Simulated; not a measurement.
**Molecular dynamics, with input and output: BH₃O (part 1 of 4)**

The run: molecular dynamics of BH₃O. Method and program: RHF/def2-TZVP.

It belongs to a series of runs on one base structure; here: dynamics from the highest image of the converged band. Figures and captions count atoms from 1; the log counts them from 0 in places.

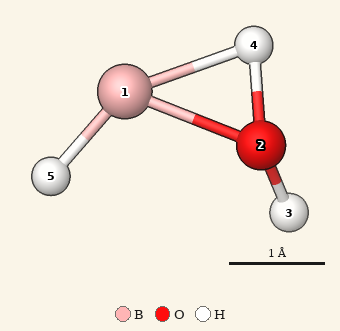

*The structure as given in the input (ball-and-stick view, seen at a tilt; atoms are numbered from 1 in the order of the input).*

The input:
```yaml
crystal:
  periodic: [false, false, false]
  atoms:
    - { symbol: B, position_ang: [0.126826, 0.085303, -0.379456] }
    - { symbol: O, position_ang: [0.630468, 0.173301, 1.083503] }
    - { symbol: H, position_ang: [0.244167, -0.38453, 1.753356] }
    - { symbol: H, position_ang: [1.361427, -0.158264, 0.337178] }
    - { symbol: H, position_ang: [-1.065389, 0.00279, -0.397981] }
basis:
  gaussian: { orbitals: def2-TZVP }
hamiltonian:
  xc: hf
md:
  timestep: 0.5
  n_steps: 200
  ensemble: nve
  temperature: 300.0
  initial_velocities: maxwell_boltzmann
  seed: 10122
```

Hardware: 1 thread of Intel Xeon (Sapphire Rapids), 32 GiB of memory available, shared host.

Command:
```bash
dft run input.yaml --threads 1 --pin off --max-ram 2048MiB --backend cpu --events-out ev --progress --plain --runs-dir out
```

The program's output:
```
Engine: dft, x86_64-unknown-linux-gnu
Functional definition: HF
  exchange = exact_x
  correlation = 0
539 factors; their error is unknown
mean field evaluation 1: about -2751.0246 eV, gradient 2.9e1 eV
mean field evaluation 2: about -2752.1820 eV, gradient 1.9e1 eV
mean field evaluation 4: about -2752.8273 eV, gradient 6.6e-1 eV
mean field evaluation 8: about -2752.8606 eV, gradient 3.6e-1 eV
mean field -2752.86086210 eV, -101.1657707259 hartree, gradient 1.9e-5 eV, S^2 0.000000; 0 other end points of the search recorded, 0 dependent functions left out
the calculation of the forces begins
reference -2752.86086210 eV, -101.1657707259 hartree; 8, 8 occupied and 72, 72 virtual orbitals, 539 factors
md step     0: t =     0.00 fs  T =   300.0 K  F+E_penalty+E_count = -2752.86086210 eV  E_kin = 0.116334 eV  conserved = -2752.74452810 eV  (37 SCF iters)
these checks for a lower state are left out or cut short: starts, cluster_reference, orbital_swaps, neighbouring_geometries, increment
539 factors; their error is unknown
mean field evaluation 16: about -2752.8266 eV, gradient 2.7e-3 eV
mean field -2752.85515482 eV, -101.1655609873 hartree, gradient 2.5e-5 eV, S^2 0.000000; 0 other end points of the search recorded, 0 dependent functions left out
the calculation of the forces begins
reference -2752.85515482 eV, -101.1655609873 hartree; 8, 8 occupied and 72, 72 virtual orbitals, 539 factors
md step     1: t =     0.50 fs  T =   285.8 K  F+E_penalty+E_count = -2752.85515482 eV  E_kin = 0.110818 eV  conserved = -2752.74433658 eV  (33 SCF iters)
[... from here on the SCF iterations and repeated set-up lines of each step are left out, up to the last step ...]
md step     2: t =     1.00 fs  T =   250.0 K  F+E_penalty+E_count = -2752.84093132 eV  E_kin = 0.096961 eV  conserved = -2752.74397034 eV  (33 SCF iters)
md step     3: t =     1.50 fs  T =   206.8 K  F+E_penalty+E_count = -2752.82377865 eV  E_kin = 0.080178 eV  conserved = -2752.74360057 eV  (33 SCF iters)
md step     4: t =     2.00 fs  T =   170.5 K  F+E_penalty+E_count = -2752.80946509 eV  E_kin = 0.066110 eV  conserved = -2752.74335474 eV  (33 SCF iters)
md step     5: t =     2.50 fs  T =   151.0 K  F+E_penalty+E_count = -2752.80186986 eV  E_kin = 0.058571 eV  conserved = -2752.74329910 eV  (33 SCF iters)
md step     6: t =     3.00 fs  T =   150.7 K  F+E_penalty+E_count = -2752.80187488 eV  E_kin = 0.058432 eV  conserved = -2752.74344255 eV  (33 SCF iters)
md step     7: t =     3.50 fs  T =   163.7 K  F+E_penalty+E_count = -2752.80722422 eV  E_kin = 0.063488 eV  conserved = -2752.74373577 eV  (34 SCF iters)
md step     8: t =     4.00 fs  T =   178.7 K  F+E_penalty+E_count = -2752.81336037 eV  E_kin = 0.069294 eV  conserved = -2752.74406680 eV  (34 SCF iters)
md step     9: t =     4.50 fs  T =   183.0 K  F+E_penalty+E_count = -2752.81525544 eV  E_kin = 0.070981 eV  conserved = -2752.74427421 eV  (34 SCF iters)
md step    10: t =     5.00 fs  T =   169.5 K  F+E_penalty+E_count = -2752.80993340 eV  E_kin = 0.065720 eV  conserved = -2752.74421313 eV  (34 SCF iters)
md step    11: t =     5.50 fs  T =   141.1 K  F+E_penalty+E_count = -2752.79859556 eV  E_kin = 0.054722 eV  conserved = -2752.74387404 eV  (34 SCF iters)
md step    12: t =     6.00 fs  T =   111.2 K  F+E_penalty+E_count = -2752.78658902 eV  E_kin = 0.043128 eV  conserved = -2752.74346129 eV  (35 SCF iters)
md step    13: t =     6.50 fs  T =    95.2 K  F+E_penalty+E_count = -2752.78022164 eV  E_kin = 0.036935 eV  conserved = -2752.74328661 eV  (35 SCF iters)
md step    14: t =     7.00 fs  T =    99.6 K  F+E_penalty+E_count = -2752.78213575 eV  E_kin = 0.038635 eV  conserved = -2752.74350028 eV  (35 SCF iters)
md step    15: t =     7.50 fs  T =   116.5 K  F+E_penalty+E_count = -2752.78912286 eV  E_kin = 0.045185 eV  conserved = -2752.74393814 eV  (34 SCF iters)
md step    16: t =     8.00 fs  T =   129.6 K  F+E_penalty+E_count = -2752.79451742 eV  E_kin = 0.050240 eV  conserved = -2752.74427743 eV  (34 SCF iters)
md step    17: t =     8.50 fs  T =   125.5 K  F+E_penalty+E_count = -2752.79298538 eV  E_kin = 0.048675 eV  conserved = -2752.74431033 eV  (33 SCF iters)
md step    18: t =     9.00 fs  T =   102.4 K  F+E_penalty+E_count = -2752.78376272 eV  E_kin = 0.039710 eV  conserved = -2752.74405277 eV  (34 SCF iters)
md step    19: t =     9.50 fs  T =    69.4 K  F+E_penalty+E_count = -2752.77059308 eV  E_kin = 0.026929 eV  conserved = -2752.74366419 eV  (33 SCF iters)
md step    20: t =    10.00 fs  T =    41.4 K  F+E_penalty+E_count = -2752.75938557 eV  E_kin = 0.016063 eV  conserved = -2752.74332231 eV  (35 SCF iters)
md step    21: t =    10.50 fs  T =    31.7 K  F+E_penalty+E_count = -2752.75544786 eV  E_kin = 0.012299 eV  conserved = -2752.74314931 eV  (59 SCF iters)
md step    22: t =    11.00 fs  T =    47.2 K  F+E_penalty+E_count = -2752.76150051 eV  E_kin = 0.018307 eV  conserved = -2752.74319316 eV  (31 SCF iters)
md step    23: t =    11.50 fs  T =    86.2 K  F+E_penalty+E_count = -2752.77685817 eV  E_kin = 0.033426 eV  conserved = -2752.74343244 eV  (33 SCF iters)
md step    24: t =    12.00 fs  T =   139.2 K  F+E_penalty+E_count = -2752.79775887 eV  E_kin = 0.053977 eV  conserved = -2752.74378186 eV  (33 SCF iters)
md step    25: t =    12.50 fs  T =   192.5 K  F+E_penalty+E_count = -2752.81875761 eV  E_kin = 0.074661 eV  conserved = -2752.74409656 eV  (33 SCF iters)
md step    26: t =    13.00 fs  T =   234.3 K  F+E_penalty+E_count = -2752.83505468 eV  E_kin = 0.090857 eV  conserved = -2752.74419780 eV  (32 SCF iters)
md step    27: t =    13.50 fs  T =   261.3 K  F+E_penalty+E_count = -2752.84527114 eV  E_kin = 0.101323 eV  conserved = -2752.74394792 eV  (32 SCF iters)
md step    28: t =    14.00 fs  T =   283.9 K  F+E_penalty+E_count = -2752.85345998 eV  E_kin = 0.110096 eV  conserved = -2752.74336397 eV  (31 SCF iters)
md step    29: t =    14.50 fs  T =   325.0 K  F+E_penalty+E_count = -2752.86870091 eV  E_kin = 0.126035 eV  conserved = -2752.74266593 eV  (33 SCF iters)
md step    30: t =    15.00 fs  T =   411.6 K  F+E_penalty+E_count = -2752.90174326 eV  E_kin = 0.159608 eV  conserved = -2752.74213546 eV  (32 SCF iters)
md step    31: t =    15.50 fs  T =   564.9 K  F+E_penalty+E_count = -2752.96090809 eV  E_kin = 0.219057 eV  conserved = -2752.74185157 eV  (32 SCF iters)
md step    32: t =    16.00 fs  T =   798.0 K  F+E_penalty+E_count = -2753.05103831 eV  E_kin = 0.309442 eV  conserved = -2752.74159637 eV  (31 SCF iters)
md step    33: t =    16.50 fs  T =  1123.7 K  F+E_penalty+E_count = -2753.17681739 eV  E_kin = 0.435747 eV  conserved = -2752.74107026 eV  (33 SCF iters)
md step    34: t =    17.00 fs  T =  1565.9 K  F+E_penalty+E_count = -2753.34741707 eV  E_kin = 0.607219 eV  conserved = -2752.74019769 eV  (32 SCF iters)
md step    35: t =    17.50 fs  T =  2163.0 K  F+E_penalty+E_count = -2753.57801927 eV  E_kin = 0.838756 eV  conserved = -2752.73926332 eV  (32 SCF iters)
md step    36: t =    18.00 fs  T =  2958.4 K  F+E_penalty+E_count = -2753.88604760 eV  E_kin = 1.147221 eV  conserved = -2752.73882623 eV  (31 SCF iters)
md step    37: t =    18.50 fs  T =  3980.9 K  F+E_penalty+E_count = -2754.28316787 eV  E_kin = 1.543707 eV  conserved = -2752.73946114 eV  (31 SCF iters)
md step    38: t =    19.00 fs  T =  5222.6 K  F+E_penalty+E_count = -2754.76662767 eV  E_kin = 2.025203 eV  conserved = -2752.74142497 eV  (31 SCF iters)
md step    39: t =    19.50 fs  T =  6627.7 K  F+E_penalty+E_count = -2755.31458209 eV  E_kin = 2.570104 eV  conserved = -2752.74447792 eV  (30 SCF iters)
md step    40: t =    20.00 fs  T =  8097.8 K  F+E_penalty+E_count = -2755.88820828 eV  E_kin = 3.140161 eV  conserved = -2752.74804758 eV  (30 SCF iters)
md step    41: t =    20.50 fs  T =  9509.5 K  F+E_penalty+E_count = -2756.43914995 eV  E_kin = 3.687604 eV  conserved = -2752.75154635 eV  (29 SCF iters)
md step    42: t =    21.00 fs  T = 10738.1 K  F+E_penalty+E_count = -2756.91850448 eV  E_kin = 4.164037 eV  conserved = -2752.75446791 eV  (28 SCF iters)
md step    43: t =    21.50 fs  T = 11679.4 K  F+E_penalty+E_count = -2757.28537722 eV  E_kin = 4.529047 eV  conserved = -2752.75632974 eV  (28 SCF iters)
md step    44: t =    22.00 fs  T = 12269.1 K  F+E_penalty+E_count = -2757.51449983 eV  E_kin = 4.757698 eV  conserved = -2752.75680134 eV  (28 SCF iters)
md step    45: t =    22.50 fs  T = 12492.9 K  F+E_penalty+E_count = -2757.60050235 eV  E_kin = 4.844507 eV  conserved = -2752.75599578 eV  (28 SCF iters)
md step    46: t =    23.00 fs  T = 12380.3 K  F+E_penalty+E_count = -2757.55532187 eV  E_kin = 4.800836 eV  conserved = -2752.75448582 eV  (28 SCF iters)
md step    47: t =    23.50 fs  T = 11982.8 K  F+E_penalty+E_count = -2757.39953838 eV  E_kin = 4.646688 eV  conserved = -2752.75285059 eV  (28 SCF iters)
md step    48: t =    24.00 fs  T = 11354.4 K  F+E_penalty+E_count = -2757.15429201 eV  E_kin = 4.403024 eV  conserved = -2752.75126824 eV  (28 SCF iters)
md step    49: t =    24.50 fs  T = 10546.2 K  F+E_penalty+E_count = -2756.83923957 eV  E_kin = 4.089621 eV  conserved = -2752.74961887 eV  (28 SCF iters)
md step    50: t =    25.00 fs  T =  9611.2 K  F+E_penalty+E_count = -2756.47487767 eV  E_kin = 3.727042 eV  conserved = -2752.74783558 eV  (28 SCF iters)
md step    51: t =    25.50 fs  T =  8608.0 K  F+E_penalty+E_count = -2756.08407322 eV  E_kin = 3.338029 eV  conserved = -2752.74604380 eV  (28 SCF iters)
md step    52: t =    26.00 fs  T =  7597.3 K  F+E_penalty+E_count = -2755.69054216 eV  E_kin = 2.946082 eV  conserved = -2752.74446052 eV  (28 SCF iters)
md step    53: t =    26.50 fs  T =  6633.5 K  F+E_penalty+E_count = -2755.31560799 eV  E_kin = 2.572341 eV  conserved = -2752.74326717 eV  (28 SCF iters)
md step    54: t =    27.00 fs  T =  5757.6 K  F+E_penalty+E_count = -2754.97524034 eV  E_kin = 2.232682 eV  conserved = -2752.74255866 eV  (28 SCF iters)
md step    55: t =    27.50 fs  T =  4992.6 K  F+E_penalty+E_count = -2754.67835536 eV  E_kin = 1.936013 eV  conserved = -2752.74234227 eV  (28 SCF iters)
md step    56: t =    28.00 fs  T =  4342.7 K  F+E_penalty+E_count = -2754.42655010 eV  E_kin = 1.684012 eV  conserved = -2752.74253825 eV  (28 SCF iters)
md step    57: t =    28.50 fs  T =  3796.9 K  F+E_penalty+E_count = -2754.21531062 eV  E_kin = 1.472344 eV  conserved = -2752.74296630 eV  (29 SCF iters)
md step    58: t =    29.00 fs  T =  3335.6 K  F+E_penalty+E_count = -2754.03683781 eV  E_kin = 1.293489 eV  conserved = -2752.74334905 eV  (28 SCF iters)
md step    59: t =    29.50 fs  T =  2942.2 K  F+E_penalty+E_count = -2753.88431368 eV  E_kin = 1.140924 eV  conserved = -2752.74338956 eV  (29 SCF iters)
md step    60: t =    30.00 fs  T =  2613.2 K  F+E_penalty+E_count = -2753.75630596 eV  E_kin = 1.013352 eV  conserved = -2752.74295353 eV  (28 SCF iters)
md step    61: t =    30.50 fs  T =  2363.1 K  F+E_penalty+E_count = -2753.65861297 eV  E_kin = 0.916366 eV  conserved = -2752.74224688 eV  (52 SCF iters)
md step    62: t =    31.00 fs  T =  2216.2 K  F+E_penalty+E_count = -2753.60116014 eV  E_kin = 0.859409 eV  conserved = -2752.74175106 eV  (29 SCF iters)
md step    63: t =    31.50 fs  T =  2190.0 K  F+E_penalty+E_count = -2753.59110477 eV  E_kin = 0.849256 eV  conserved = -2752.74184879 eV  (29 SCF iters)
md step    64: t =    32.00 fs  T =  2282.1 K  F+E_penalty+E_count = -2753.62743640 eV  E_kin = 0.884940 eV  conserved = -2752.74249640 eV  (28 SCF iters)
md step    65: t =    32.50 fs  T =  2471.2 K  F+E_penalty+E_count = -2753.70157736 eV  E_kin = 0.958274 eV  conserved = -2752.74330364 eV  (29 SCF iters)
md step    66: t =    33.00 fs  T =  2731.1 K  F+E_penalty+E_count = -2753.80292786 eV  E_kin = 1.059058 eV  conserved = -2752.74387017 eV  (29 SCF iters)
md step    67: t =    33.50 fs  T =  3044.6 K  F+E_penalty+E_count = -2753.92465434 eV  E_kin = 1.180645 eV  conserved = -2752.74400897 eV  (28 SCF iters)
md step    68: t =    34.00 fs  T =  3410.8 K  F+E_penalty+E_count = -2754.06640612 eV  E_kin = 1.322651 eV  conserved = -2752.74375511 eV  (29 SCF iters)
md step    69: t =    34.50 fs  T =  3843.5 K  F+E_penalty+E_count = -2754.23370410 eV  E_kin = 1.490428 eV  conserved = -2752.74327624 eV  (29 SCF iters)
md step    70: t =    35.00 fs  T =  4364.6 K  F+E_penalty+E_count = -2754.43530154 eV  E_kin = 1.692511 eV  conserved = -2752.74279091 eV  (29 SCF iters)
md step    71: t =    35.50 fs  T =  4995.8 K  F+E_penalty+E_count = -2754.67980435 eV  E_kin = 1.937279 eV  conserved = -2752.74252516 eV  (30 SCF iters)
md step    72: t =    36.00 fs  T =  5749.6 K  F+E_penalty+E_count = -2754.97228562 eV  E_kin = 2.229583 eV  conserved = -2752.74270299 eV  (30 SCF iters)
md step    73: t =    36.50 fs  T =  6621.1 K  F+E_penalty+E_count = -2755.31111105 eV  E_kin = 2.567548 eV  conserved = -2752.74356307 eV  (29 SCF iters)
md step    74: t =    37.00 fs  T =  7580.1 K  F+E_penalty+E_count = -2755.68479788 eV  E_kin = 2.939395 eV  conserved = -2752.74540318 eV  (30 SCF iters)
md step    75: t =    37.50 fs  T =  8560.7 K  F+E_penalty+E_count = -2756.06833308 eV  E_kin = 3.319683 eV  conserved = -2752.74865029 eV  (29 SCF iters)
md step    76: t =    38.00 fs  T =  9449.4 K  F+E_penalty+E_count = -2756.41812228 eV  E_kin = 3.664283 eV  conserved = -2752.75383977 eV  (29 SCF iters)
md step    77: t =    38.50 fs  T = 10071.3 K  F+E_penalty+E_count = -2756.66643429 eV  E_kin = 3.905438 eV  conserved = -2752.76099646 eV  (30 SCF iters)
md step    78: t =    39.00 fs  T = 10206.1 K  F+E_penalty+E_count = -2756.72518487 eV  E_kin = 3.957714 eV  conserved = -2752.76747079 eV  (29 SCF iters)
md step    79: t =    39.50 fs  T =  9706.0 K  F+E_penalty+E_count = -2756.52884391 eV  E_kin = 3.763798 eV  conserved = -2752.76504598 eV  (29 SCF iters)
md step    80: t =    40.00 fs  T =  8765.1 K  F+E_penalty+E_count = -2756.14481204 eV  E_kin = 3.398931 eV  conserved = -2752.74588064 eV  (29 SCF iters)
md step    81: t =    40.50 fs  T =  8054.8 K  F+E_penalty+E_count = -2755.84905020 eV  E_kin = 3.123473 eV  conserved = -2752.72557729 eV  (29 SCF iters)
md step    82: t =    41.00 fs  T =  8172.6 K  F+E_penalty+E_count = -2755.90265420 eV  E_kin = 3.169156 eV  conserved = -2752.73349827 eV  (29 SCF iters)
md step    83: t =    41.50 fs  T =  8894.2 K  F+E_penalty+E_count = -2756.20620966 eV  E_kin = 3.448995 eV  conserved = -2752.75721501 eV  (29 SCF iters)
md step    84: t =    42.00 fs  T =  9475.1 K  F+E_penalty+E_count = -2756.44202493 eV  E_kin = 3.674244 eV  conserved = -2752.76778050 eV  (29 SCF iters)
md step    85: t =    42.50 fs  T =  9472.3 K  F+E_penalty+E_count = -2756.43725856 eV  E_kin = 3.673183 eV  conserved = -2752.76407595 eV  (28 SCF iters)
md step    86: t =    43.00 fs  T =  8916.8 K  F+E_penalty+E_count = -2756.21404767 eV  E_kin = 3.457757 eV  conserved = -2752.75629044 eV  (28 SCF iters)
md step    87: t =    43.50 fs  T =  8036.0 K  F+E_penalty+E_count = -2755.86598908 eV  E_kin = 3.116203 eV  conserved = -2752.74978627 eV  (30 SCF iters)
md step    88: t =    44.00 fs  T =  7049.7 K  F+E_penalty+E_count = -2755.47906832 eV  E_kin = 2.733748 eV  conserved = -2752.74532003 eV  (29 SCF iters)
md step    89: t =    44.50 fs  T =  6118.5 K  F+E_penalty+E_count = -2755.11488362 eV  E_kin = 2.372623 eV  conserved = -2752.74226102 eV  (30 SCF iters)
md step    90: t =    45.00 fs  T =  5352.9 K  F+E_penalty+E_count = -2754.81604533 eV  E_kin = 2.075759 eV  conserved = -2752.74028677 eV  (29 SCF iters)
md step    91: t =    45.50 fs  T =  4821.4 K  F+E_penalty+E_count = -2754.60928086 eV  E_kin = 1.869646 eV  conserved = -2752.73963473 eV  (30 SCF iters)
md step    92: t =    46.00 fs  T =  4542.5 K  F+E_penalty+E_count = -2754.50199202 eV  E_kin = 1.761501 eV  conserved = -2752.74049109 eV  (30 SCF iters)
md step    93: t =    46.50 fs  T =  4481.1 K  F+E_penalty+E_count = -2754.48007466 eV  E_kin = 1.737662 eV  conserved = -2752.74241266 eV  (30 SCF iters)
md step    94: t =    47.00 fs  T =  4564.0 K  F+E_penalty+E_count = -2754.51434660 eV  E_kin = 1.769826 eV  conserved = -2752.74452046 eV  (30 SCF iters)
md step    95: t =    47.50 fs  T =  4711.0 K  F+E_penalty+E_count = -2754.57295598 eV  E_kin = 1.826819 eV  conserved = -2752.74613734 eV  (29 SCF iters)
md step    96: t =    48.00 fs  T =  4859.1 K  F+E_penalty+E_count = -2754.63132016 eV  E_kin = 1.884260 eV  conserved = -2752.74706036 eV  (29 SCF iters)
md step    97: t =    48.50 fs  T =  4972.6 K  F+E_penalty+E_count = -2754.67563307 eV  E_kin = 1.928272 eV  conserved = -2752.74736152 eV  (56 SCF iters)
md step    98: t =    49.00 fs  T =  5041.7 K  F+E_penalty+E_count = -2754.70222852 eV  E_kin = 1.955073 eV  conserved = -2752.74715506 eV  (30 SCF iters)
md step    99: t =    49.50 fs  T =  5078.5 K  F+E_penalty+E_count = -2754.71590704 eV  E_kin = 1.969359 eV  conserved = -2752.74654811 eV  (30 SCF iters)
md step   100: t =    50.00 fs  T =  5112.2 K  F+E_penalty+E_count = -2754.72809885 eV  E_kin = 1.982428 eV  conserved = -2752.74567100 eV  (30 SCF iters)
md step   101: t =    50.50 fs  T =  5183.2 K  F+E_penalty+E_count = -2754.75461854 eV  E_kin = 2.009941 eV  conserved = -2752.74467738 eV  (29 SCF iters)
md step   102: t =    51.00 fs  T =  5336.4 K  F+E_penalty+E_count = -2754.81307336 eV  E_kin = 2.069351 eV  conserved = -2752.74372259 eV  (29 SCF iters)
md step   103: t =    51.50 fs  T =  5614.7 K  F+E_penalty+E_count = -2754.92024481 eV  E_kin = 2.177280 eV  conserved = -2752.74296469 eV  (28 SCF iters)
md step   104: t =    52.00 fs  T =  6052.1 K  F+E_penalty+E_count = -2755.08946601 eV  E_kin = 2.346873 eV  conserved = -2752.74259325 eV  (28 SCF iters)
md step   105: t =    52.50 fs  T =  6665.5 K  F+E_penalty+E_count = -2755.32762230 eV  E_kin = 2.584759 eV  conserved = -2752.74286354 eV  (28 SCF iters)
md step   106: t =    53.00 fs  T =  7445.6 K  F+E_penalty+E_count = -2755.63135472 eV  E_kin = 2.887253 eV  conserved = -2752.74410159 eV  (28 SCF iters)
md step   107: t =    53.50 fs  T =  8344.6 K  F+E_penalty+E_count = -2755.98250317 eV  E_kin = 3.235852 eV  conserved = -2752.74665135 eV  (28 SCF iters)
md step   108: t =    54.00 fs  T =  9265.5 K  F+E_penalty+E_count = -2756.34370807 eV  E_kin = 3.592966 eV  conserved = -2752.75074244 eV  (27 SCF iters)
md step   109: t =    54.50 fs  T = 10057.3 K  F+E_penalty+E_count = -2756.65627795 eV  E_kin = 3.900035 eV  conserved = -2752.75624313 eV  (28 SCF iters)
```

The run behind this (5 atoms in its input) took 55 s of wall time on one thread of Intel Xeon Platinum 8488C (Sapphire Rapids). The machine was shared, so the time is rough. The program was a development build.
